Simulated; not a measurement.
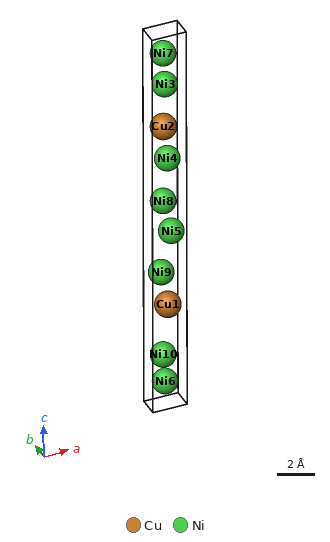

Fig. 1: The structure as given in the input (spheres-only view of the cell of the calculation, set on other vectors, seen slightly off an axis; atoms are numbered from 1 in the order of the input). An atom can appear more than once, as a periodic image.

Geometry relaxation, with input and output: CuNi4 (part 1 of 3)

The run: geometry relaxation of CuNi4 (10 atoms in the cell). Method and program: DFT PBE, scalar-relativistic, plane waves, PAW.

The structure was made by a generator, so it may or may not be a known phase. The run did not end well. Figures and captions count atoms from 1; the log counts them from 0 in places.

What the program printed:
```
Engine: dft, aarch64-unknown-linux-gnu
Pseudopotentials: kind: paw
Pseudopotential: Cu, paw, valence charge 19, recommended cutoff 420 eV (normal), Cu.paw
Pseudopotential: Ni, paw, valence charge 18, recommended cutoff 420 eV (normal), Ni.paw
Functional definition: PBE
  parameter kappa = 0.804
  parameter beta = 0.06672455060314922
  exchange = pbe_x(kappa = kappa, mu = beta*pi^2/3)
  correlation = pbe_c(beta = beta)
Crystal: 10 atoms, lattice volume = 110.246 Å³
Basis set: ecut = 420 eV, 2101 PW (Γ), exchange–correlation on 36×36×288 points (8 copies of the dense FFT grid, shifted against one another)
Bands: 113, of which v1, the nominal top of the filled ones, is band 91 counted from 1 (90 counted from 0)
Symmetry: 1 space group operations
Space group: P1 (ITA 1), of the structure as read, at distance tolerance 4.8e-5 Å
Magnetic group: BNS 1.1 (UNI 1), of the structure as read, at distance tolerance 4.8e-5 Å
k-points: 74 of 144 (time reversal used)
Non-local potential: Cu, projectors of the file, l = 0: 3, l = 1: 2, l = 2: 3, l = 3: 1
Non-local potential: Ni, projectors of the file, l = 0: 3, l = 1: 2, l = 2: 3, l = 3: 1
PAW form: soft (Blöchl's): semilocal exchange-correlation on the pseudo side does not see the compensation charge
PAW one-centre angular grid: Cu, 590 points (default); XC on 64 Gauss nodes
PAW one-centre angular grid: Ni, 590 points (default); XC on 64 Gauss nodes
Initial density: superposition of atomic densities (chi_scale 0.1, normalization cell)
Starting moments: Σ|m| = 5.12 μB on 8 of 10 sites
Initial wavefunctions: pseudopotential atomic-orbital guess
Functional: x = pbe(κ = 0.804, μ = 0.2195149727645171), c = pbe(β = 0.06672455060314922)
SCF iter   1: F=—  HF=-59996.718635 eV  |F-HF|=—  |Δ(HF+E_count)|=         —  Δρ=4.63e-1 (↑4.08e-1 ↓4.63e-1)  dr2=1.44e3  dr2_m=5.02e0  M=0.521 μB ∫|m|=0.655 μB  β_m=0.30  ethr=3.10e-3  ⟨swp⟩=4.9  Hψ=49211  notcnv=0  defer=370
preconditioner: auto → Kerker (q_TF=auto, 2.966 Å⁻¹)  [metal: Δε(μ)=0.001 eV  Ē_g=10.116 eV  σ=0.200 eV  W_gap=0.00  n_scr=36 (ndim 8)  ℏωp=35.7 eV  f_vac=0.000  D(μ)=8.27/eV (n_scr^D=114)]
spin=Collinear: Kerker preconditioning applied to the charge; magnetization (m = ρ↑ − ρ↓) channel mixes plain (no charge-response kernel on spin).
SCF iter   2: F=—  HF=-60011.840363 eV  |F-HF|=—  |Δ(HF+E_count)|=    1.51e1  Δρ=2.43e-1 (↑2.24e-1 ↓2.43e-1)  dr2=1.48e2  dr2_m=3.88e-1  M=4.043 μB ∫|m|=4.217 μB  β_m=0.30  ethr=3.10e-3  ⟨swp⟩=4.0  Hψ=56809  notcnv=0  defer=1811
SCF iter   3: F=—  HF=-59970.871902 eV  |F-HF|=—  |Δ(HF+E_count)|=    4.10e1  Δρ=1.05e-1 (↑9.54e-2 ↓1.05e-1)  dr2=2.60e1  dr2_m=1.98e-1  M=3.836 μB ∫|m|=4.102 μB  β_m=0.30  ethr=3.10e-3  ⟨swp⟩=3.1  Hψ=43121  notcnv=0  defer=1765
SCF iter   4: F=—  HF=-59967.337744 eV  |F-HF|=—  |Δ(HF+E_count)|=    3.53e0  Δρ=1.17e-1 (↑5.48e-2 ↓1.17e-1)  dr2=4.85e1  dr2_m=1.21e0  M=3.816 μB ∫|m|=4.107 μB  β_m=0.30  ethr=3.10e-3  ⟨swp⟩=3.3  Hψ=38312  notcnv=0  defer=1863
SCF iter   5: F=—  HF=-59966.766872 eV  |F-HF|=—  |Δ(HF+E_count)|=   5.71e-1  Δρ=5.23e-2 (↑1.86e-2 ↓5.23e-2)  dr2=1.20e1  dr2_m=3.78e-1  M=3.692 μB ∫|m|=4.036 μB  β_m=0.30  ethr=3.10e-3  ⟨swp⟩=2.0  Hψ=22515  notcnv=0  defer=1879
SCF iter   6: F=—  HF=-59966.951261 eV  |F-HF|=—  |Δ(HF+E_count)|=   1.84e-1  Δρ=4.77e-2 (↑1.91e-2 ↓4.77e-2)  dr2=2.18e1  dr2_m=2.88e-1  M=3.731 μB ∫|m|=4.098 μB  β_m=0.30  ethr=3.10e-3  ⟨swp⟩=2.1  Hψ=16238  notcnv=0  defer=1879
SCF iter   7: F=—  HF=-59966.886947 eV  |F-HF|=—  |Δ(HF+E_count)|=   6.43e-2  Δρ=1.67e-2 (↑1.25e-2 ↓1.67e-2)  dr2=1.25e0  dr2_m=7.72e-2  M=3.948 μB ∫|m|=4.349 μB  β_m=0.30  ethr=3.10e-3  ⟨swp⟩=2.0  Hψ=16689  notcnv=0  defer=1878
SCF iter   8: F=—  HF=-59966.881719 eV  |F-HF|=—  |Δ(HF+E_count)|=   5.23e-3  Δρ=1.29e-2 (↑9.12e-3 ↓1.29e-2)  dr2=4.82e-1  dr2_m=5.45e-2  M=3.975 μB ∫|m|=4.409 μB  β_m=0.30  ethr=6.87e-4  ⟨swp⟩=1.4  Hψ=18205  notcnv=0  defer=1879
Mixer restart at iter 8: flushing history
spin-set hold released at iteration 8 (site moments contracting): the magnetisation degrees of freedom join the quasi-Newton model from the next iteration; the mixer history was flushed
SCF iter   9: F=—  HF=-59966.891863 eV  |F-HF|=—  |Δ(HF+E_count)|=   1.01e-2  Δρ=2.05e-2 (↑1.28e-2 ↓2.05e-2)  dr2=9.11e-1  dr2_m=6.91e-2  M=4.091 μB ∫|m|=4.548 μB  β_m=0.32  ethr=2.65e-4  ⟨swp⟩=2.0  Hψ=17690  notcnv=0  defer=1877
SCF iter  10: F=—  HF=-59966.924198 eV  |F-HF|=—  |Δ(HF+E_count)|=   3.23e-2  Δρ=3.19e-2 (↑1.41e-2 ↓3.19e-2)  dr2=3.44e0  dr2_m=1.07e-1  M=4.009 μB ∫|m|=4.490 μB  β_m=0.05  ethr=2.65e-4  ⟨swp⟩=2.0  Hψ=23187  notcnv=0  defer=1877  recentre
SCF iter  11: F=—  HF=-59966.862751 eV  |F-HF|=—  |Δ(HF+E_count)|=   6.14e-2  Δρ=9.22e-3 (↑8.17e-3 ↓9.22e-3)  dr2=3.85e-1  dr2_m=4.06e-2  M=4.096 μB ∫|m|=4.568 μB  β_m=0.05  ethr=2.65e-4  ⟨swp⟩=1.9  Hψ=18544  notcnv=0  defer=1874
SCF iter  12: F=—  HF=-59966.851670 eV  |F-HF|=—  |Δ(HF+E_count)|=   1.11e-2  Δρ=6.87e-3 (↑6.71e-3 ↓6.87e-3)  dr2=7.96e-2  dr2_m=2.97e-2  M=4.155 μB ∫|m|=4.654 μB  β_m=0.13  ethr=2.11e-4  ⟨swp⟩=1.0  Hψ=16827  notcnv=0  defer=1874
SCF iter  13: F=—  HF=-59966.826980 eV  |F-HF|=—  |Δ(HF+E_count)|=   2.47e-2  Δρ=5.37e-3 (↑3.69e-3 ↓5.37e-3)  dr2=1.16e-1  dr2_m=1.39e-2  M=4.301 μB ∫|m|=4.870 μB  β_m=0.26  ethr=4.37e-5  ⟨swp⟩=1.9  Hψ=18249  notcnv=0  defer=1874
SCF iter  14: F=—  HF=-59966.833045 eV  |F-HF|=—  |Δ(HF+E_count)|=   6.06e-3  Δρ=5.29e-3 (↑3.86e-3 ↓5.29e-3)  dr2=1.16e-1  dr2_m=1.11e-2  M=4.323 μB ∫|m|=4.895 μB  β_m=0.43  ethr=4.37e-5  ⟨swp⟩=1.0  Hψ=15628  notcnv=0  defer=1874
SCF iter  15: F=—  HF=-59966.843061 eV  |F-HF|=—  |Δ(HF+E_count)|=   1.00e-2  Δρ=9.91e-3 (↑3.72e-3 ↓9.91e-3)  dr2=5.61e-1  dr2_m=2.02e-2  M=4.357 μB ∫|m|=4.938 μB  β_m=0.38  ethr=4.37e-5  ⟨swp⟩=1.2  Hψ=14961  notcnv=0  defer=1874  recentre
SCF iter  16: F=—  HF=-59966.841731 eV  |F-HF|=—  |Δ(HF+E_count)|=   1.33e-3  Δρ=4.87e-3 (↑2.99e-3 ↓4.87e-3)  dr2=7.09e-2  dr2_m=6.35e-3  M=4.367 μB ∫|m|=4.956 μB  β_m=0.18  ethr=4.37e-5  ⟨swp⟩=1.0  Hψ=14989  notcnv=0  defer=1874
SCF iter  17: F=—  HF=-59966.840696 eV  |F-HF|=—  |Δ(HF+E_count)|=   1.04e-3  Δρ=2.14e-3 (↑1.52e-3 ↓2.14e-3)  dr2=2.19e-2  dr2_m=2.30e-3  M=4.432 μB ∫|m|=5.039 μB  β_m=0.35  ethr=3.89e-5  ⟨swp⟩=1.0  Hψ=15202  notcnv=0  defer=1874
SCF iter  18: F=—  HF=-59966.840071 eV  |F-HF|=—  |Δ(HF+E_count)|=   6.24e-4  Δρ=2.77e-3 (↑1.20e-3 ↓2.77e-3)  dr2=3.98e-2  dr2_m=1.15e-3  M=4.500 μB ∫|m|=5.131 μB  β_m=0.35  ethr=1.20e-5  ⟨swp⟩=1.1  Hψ=15049  notcnv=0  defer=1874
SCF iter  19: F=—  HF=-59966.840943 eV  |F-HF|=—  |Δ(HF+E_count)|=   8.72e-4  Δρ=2.44e-3 (↑8.88e-4 ↓2.44e-3)  dr2=2.19e-2  dr2_m=9.10e-4  M=4.499 μB ∫|m|=5.133 μB  β_m=0.34  ethr=1.20e-5  ⟨swp⟩=1.0  Hψ=15058  notcnv=0  defer=1874
SCF iter  20: F=—  HF=-59966.841539 eV  |F-HF|=—  |Δ(HF+E_count)|=   5.96e-4  Δρ=1.59e-3 (↑5.94e-4 ↓1.59e-3)  dr2=8.11e-3  dr2_m=4.20e-4  M=4.516 μB ∫|m|=5.155 μB  β_m=0.27  ethr=1.20e-5  ⟨swp⟩=1.8  Hψ=15501  notcnv=0  defer=1874
SCF iter  21: F=—  HF=-59966.841397 eV  |F-HF|=—  |Δ(HF+E_count)|=   1.42e-4  Δρ=1.01e-3 (↑3.72e-4 ↓1.01e-3)  dr2=3.05e-3  dr2_m=1.86e-4  M=4.524 μB ∫|m|=5.166 μB  β_m=0.24  ethr=4.45e-6  ⟨swp⟩=1.0  Hψ=15524  notcnv=0  defer=1875
SCF iter  22: F=—  HF=-59966.841394 eV  |F-HF|=—  |Δ(HF+E_count)|=   3.23e-6  Δρ=4.83e-4 (↑3.31e-4 ↓4.83e-4)  dr2=2.56e-3  dr2_m=5.45e-5  M=4.526 μB ∫|m|=5.168 μB  β_m=0.32  ethr=1.68e-6  ⟨swp⟩=1.0  Hψ=14869  notcnv=0  defer=1875
SCF iter  23: F=—  HF=-59966.841463 eV  |F-HF|=—  |Δ(HF+E_count)|=   6.92e-5  Δρ=6.31e-4 (↑2.88e-4 ↓6.31e-4)  dr2=2.02e-3  dr2_m=7.59e-5  M=4.526 μB ∫|m|=5.169 μB  β_m=0.34  ethr=1.41e-6  ⟨swp⟩=1.0  Hψ=14842  notcnv=0  defer=1875
SCF iter  24: F=—  HF=-59966.841464 eV  |F-HF|=—  |Δ(HF+E_count)|=   1.02e-6  Δρ=8.46e-4 (↑2.79e-4 ↓8.46e-4)  dr2=4.78e-3  dr2_m=1.26e-4  M=4.527 μB ∫|m|=5.169 μB  β_m=0.28  ethr=1.11e-6  ⟨swp⟩=1.0  Hψ=14872  notcnv=0  defer=1875  recentre
SCF iter  25: F=—  HF=-59966.841430 eV  |F-HF|=—  |Δ(HF+E_count)|=   3.35e-5  Δρ=4.04e-4 (↑1.90e-4 ↓4.04e-4)  dr2=6.46e-4  dr2_m=3.55e-5  M=4.527 μB ∫|m|=5.169 μB  β_m=0.26  ethr=1.11e-6  ⟨swp⟩=1.0  Hψ=14941  notcnv=0  defer=1875
SCF iter  26: F=—  HF=-59966.841434 eV  |F-HF|=—  |Δ(HF+E_count)|=   4.23e-6  Δρ=5.39e-4 (↑1.84e-4 ↓5.39e-4)  dr2=1.06e-3  dr2_m=5.12e-5  M=4.527 μB ∫|m|=5.169 μB  β_m=0.21  ethr=3.55e-7  ⟨swp⟩=1.0  Hψ=14876  notcnv=0  defer=1875
SCF iter  27: F=—  HF=-59966.841416 eV  |F-HF|=—  |Δ(HF+E_count)|=   1.85e-5  Δρ=2.82e-4 (↑1.06e-4 ↓2.82e-4)  dr2=1.82e-4  dr2_m=1.44e-5  M=4.529 μB ∫|m|=5.171 μB  β_m=0.18  ethr=3.55e-7  ⟨swp⟩=1.0  Hψ=14843  notcnv=0  defer=1875
SCF iter  28: F=—  HF=-59966.841418 eV  |F-HF|=—  |Δ(HF+E_count)|=   2.45e-6  Δρ=1.12e-4 (↑1.12e-4 ↓1.11e-4)  dr2=5.71e-5  dr2_m=3.93e-6  M=4.528 μB ∫|m|=5.169 μB  β_m=0.19  ethr=9.99e-8  ⟨swp⟩=1.0  Hψ=14871  notcnv=0  defer=1875
SCF iter  29: F=—  HF=-59966.841400 eV  |F-HF|=—  |Δ(HF+E_count)|=   1.86e-5  Δρ=1.93e-4 (↑4.40e-5 ↓1.93e-4)  dr2=8.41e-5  dr2_m=1.03e-5  M=4.527 μB ∫|m|=5.169 μB  β_m=0.19  ethr=3.14e-8  ⟨swp⟩=1.0  Hψ=15210  notcnv=0  defer=1875
SCF iter  30: F=—  HF=-59966.841400 eV  |F-HF|=—  |Δ(HF+E_count)|=   3.08e-7  Δρ=1.79e-4 (↑6.81e-5 ↓1.79e-4)  dr2=9.69e-5  dr2_m=6.67e-6  M=4.527 μB ∫|m|=5.168 μB  β_m=0.15  ethr=3.14e-8  ⟨swp⟩=1.0  Hψ=14885  notcnv=0  defer=1875
SCF iter  31: F=—  HF=-59966.841399 eV  |F-HF|=—  |Δ(HF+E_count)|=   8.42e-7  Δρ=8.20e-5 (↑4.91e-5 ↓8.20e-5)  dr2=4.69e-5  dr2_m=2.79e-6  M=4.527 μB ∫|m|=5.168 μB  β_m=0.18  ethr=3.14e-8  ⟨swp⟩=1.0  Hψ=14842  notcnv=0  defer=1875
SCF iter  32: F=—  HF=-59966.841398 eV  |F-HF|=—  |Δ(HF+E_count)|=   2.97e-7  Δρ=7.04e-5 (↑4.56e-5 ↓7.04e-5)  dr2=1.26e-5  dr2_m=2.36e-6  M=4.526 μB ∫|m|=5.168 μB  β_m=0.22  ethr=2.58e-8  ⟨swp⟩=1.0  Hψ=14855  notcnv=0  defer=1875
SCF iter  33: F=—  HF=-59966.841398 eV  |F-HF|=—  |Δ(HF+E_count)|=   3.92e-9  Δρ=8.31e-5 (↑3.86e-5 ↓8.31e-5)  dr2=3.30e-5  dr2_m=2.41e-6  M=4.527 μB ∫|m|=5.168 μB  β_m=0.25  ethr=6.90e-9  ⟨swp⟩=1.0  Hψ=14843  notcnv=0  defer=1875
SCF iter  34: F=—  HF=-59966.841398 eV  |F-HF|=—  |Δ(HF+E_count)|=   3.89e-8  Δρ=7.17e-5 (↑3.70e-5 ↓7.17e-5)  dr2=1.59e-5  dr2_m=1.68e-6  M=4.527 μB ∫|m|=5.168 μB  β_m=0.25  ethr=6.90e-9  ⟨swp⟩=1.0  Hψ=14842  notcnv=0  defer=1875
SCF iter  35: F=—  HF=-59966.841399 eV  |F-HF|=—  |Δ(HF+E_count)|=   1.18e-7  Δρ=7.95e-5 (↑3.39e-5 ↓7.95e-5)  dr2=2.17e-5  dr2_m=1.39e-6  M=4.528 μB ∫|m|=5.169 μB  β_m=0.23  ethr=6.90e-9  ⟨swp⟩=1.0  Hψ=14883  notcnv=0  defer=1875
SCF iter  36: F=—  HF=-59966.841398 eV  |F-HF|=—  |Δ(HF+E_count)|=   8.01e-8  Δρ=9.16e-5 (↑2.93e-5 ↓9.16e-5)  dr2=8.25e-5  dr2_m=1.70e-6  M=4.528 μB ∫|m|=5.170 μB  β_m=0.22  ethr=6.90e-9  ⟨swp⟩=1.0  Hψ=14843  notcnv=0  defer=1875  recentre
SCF iter  37: F=—  HF=-59966.841398 eV  |F-HF|=—  |Δ(HF+E_count)|=   2.47e-7  Δρ=6.06e-5 (↑1.70e-5 ↓6.06e-5)  dr2=1.20e-5  dr2_m=9.45e-7  M=4.528 μB ∫|m|=5.170 μB  β_m=0.21  ethr=6.90e-9  ⟨swp⟩=1.0  Hψ=14842  notcnv=0  defer=1875
SCF iter  38: F=—  HF=-59966.841398 eV  |F-HF|=—  |Δ(HF+E_count)|=   2.16e-7  Δρ=3.30e-5 (↑2.54e-5 ↓3.30e-5)  dr2=7.08e-6  dr2_m=2.22e-7  M=4.528 μB ∫|m|=5.171 μB  β_m=0.23  ethr=6.58e-9  ⟨swp⟩=1.0  Hψ=14871  notcnv=0  defer=1875
SCF iter  39: F=—  HF=-59966.841398 eV  |F-HF|=—  |Δ(HF+E_count)|=   2.10e-7  Δρ=4.08e-5 (↑1.53e-5 ↓4.08e-5)  dr2=8.91e-6  dr2_m=4.37e-7  M=4.528 μB ∫|m|=5.170 μB  β_m=0.23  ethr=3.89e-9  ⟨swp⟩=1.0  Hψ=14842  notcnv=0  defer=1875
SCF iter  40: F=—  HF=-59966.841398 eV  |F-HF|=—  |Δ(HF+E_count)|=   8.67e-8  Δρ=3.36e-5 (↑1.62e-5 ↓3.36e-5)  dr2=3.95e-6  dr2_m=3.04e-7  M=4.528 μB ∫|m|=5.170 μB  β_m=0.36  ethr=3.89e-9  ⟨swp⟩=1.0  Hψ=14842  notcnv=0  defer=1875
SCF iter  41: F=—  HF=-59966.841399 eV  |F-HF|=—  |Δ(HF+E_count)|=   5.30e-7  Δρ=7.54e-5 (↑1.63e-5 ↓7.54e-5)  dr2=3.95e-5  dr2_m=9.17e-7  M=4.528 μB ∫|m|=5.170 μB  β_m=0.28  ethr=2.17e-9  ⟨swp⟩=2.0  Hψ=18914  notcnv=0  defer=1875  recentre
SCF iter  42: F=—  HF=-59966.841399 eV  |F-HF|=—  |Δ(HF+E_count)|=   1.04e-7  Δρ=6.72e-5 (↑2.70e-5 ↓6.72e-5)  dr2=2.04e-5  dr2_m=5.68e-7  M=4.528 μB ∫|m|=5.170 μB  β_m=0.19  ethr=2.17e-9  ⟨swp⟩=2.0  Hψ=19483  notcnv=0  defer=1875
SCF iter  43: F=—  HF=-59966.841399 eV  |F-HF|=—  |Δ(HF+E_count)|=   1.51e-7  Δρ=2.40e-5 (↑6.86e-6 ↓2.40e-5)  dr2=1.32e-6  dr2_m=1.15e-7  M=4.528 μB ∫|m|=5.170 μB  β_m=0.16  ethr=2.17e-9  ⟨swp⟩=1.3  Hψ=15299  notcnv=0  defer=1875
SCF iter  44: F=—  HF=-59966.841399 eV  |F-HF|=—  |Δ(HF+E_count)|=   1.88e-8  Δρ=8.62e-6 (↑4.27e-6 ↓8.62e-6)  dr2=2.10e-7  dr2_m=1.13e-8  M=4.529 μB ∫|m|=5.171 μB  β_m=0.13  ethr=7.24e-10  ⟨swp⟩=1.0  Hψ=14844  notcnv=0  defer=1875
SCF iter  45: F=-59966.841398 eV  HF=-59966.841399 eV  |F-HF|=8.68e-8  |Δ(HF+E_count)|=   1.38e-9  Δρ=5.19e-6 (↑2.25e-6 ↓5.19e-6)  dr2=9.20e-8  dr2_m=9.39e-9  M=4.529 μB ∫|m|=5.171 μB  ethr=5.49e-11  ⟨swp⟩=8.8  Hψ=75519  notcnv=0
SCF 1 converged in 45 iterations: F = -59966.841398 eV  dr2 = 9.20e-8
  greatest PAW one-centre occupation: 1.001 electrons in one spin orbital (limit 2), on the Ni atom at site 9 (counted from 0), in its partial waves of l = 1
relax step   1: F+E_penalty+E_count = -59966.84139847 eV  Δ(F+E_penalty+E_count) = +0.000e0 eV  max|allowed force component| = 3.954e0 eV/Å  Δτ_max = 0.0000 Å  P = +6.639 GPa  Ω = 110.246 Å³  (45 SCF iters, dr2 threshold 1.00e-7 eV, accepted)
Crystal: 10 atoms, lattice volume = 110.280 Å³
Basis set: ecut = 420 eV, 2103 PW (Γ), exchange–correlation on 36×36×288 points (8 copies of the dense FFT grid, shifted against one another)
Initial density: handed on by an earlier stage of this run
Starting moments: Σ|m| = 5.12 μB on 8 of 10 sites; this step starts from the density that it was given
Initial wavefunctions: those handed on with the density
iter 1 solved again at ethr=1.60e-3 eV; its pass at ethr=3.10e-3 eV (dr2=2.92e0 eV) is discarded
```

Time and hardware: the PBE cell relaxation behind this (10 atoms in its input) was stopped at its time limit after 9.6 min of wall time on 4 threads of Arm Neoverse V1, with a peak memory of 1.5 GiB. Launch command: `dft run input.yaml --threads 4 --pin off --max-ram 8192MiB --backend cpu --events-out ev --progress --plain --runs-dir out`. The host was shared, and the program was a development build.
